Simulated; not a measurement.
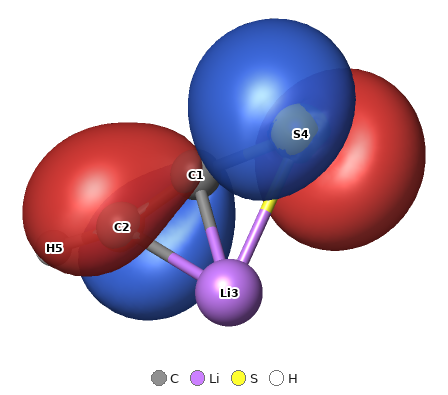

The picture shows: C2HLiS. The HOMO at ±0.1 Å⁻³ᐟ² (red and blue are the two phases), seen at an oblique angle.

Geometry: r2SCAN-D4/def2-TZVP.

The calculation used isolated molecule in a Gaussian basis; Kohn-Sham density functional theory, functional PBE0.

```json
{"atom": "C", "x (Å)": "-1.7647", "y (Å)": "-1.6064", "z (Å)": "-0.9189"}
{"atom": "C", "x (Å)": "-0.9721", "y (Å)": "-2.5309", "z (Å)": "-0.6973"}
{"atom": "Li", "x (Å)": "-1.6072", "y (Å)": "-2.1793", "z (Å)": "-2.8140"}
{"atom": "S", "x (Å)": "-2.7676", "y (Å)": "-0.5290", "z (Å)": "-1.6597"}
{"atom": "H", "x (Å)": "-0.3422", "y (Å)": "-3.1900", "z (Å)": "-0.1449"}
```

Question: Describe this orbital and give its energy.

Answer: By Hirshfeld shares it lies mainly on S4 (about 60 %), C2 (about 25 %) and C1 (about 10 %); it changes sign across the molecular plane (π type); π-bonding across C1–C2. Its energy is −5.78 eV.

The run behind this (5 atoms in its input) took 2.4 s of wall time on 2 threads of Arm Neoverse V2. The command was `dft run input.yaml --threads 2 --pin off --max-ram 4350MiB --events-out events.jsonl --progress --plain --runs-dir runs`. The host was shared with other jobs. The program was a development build.
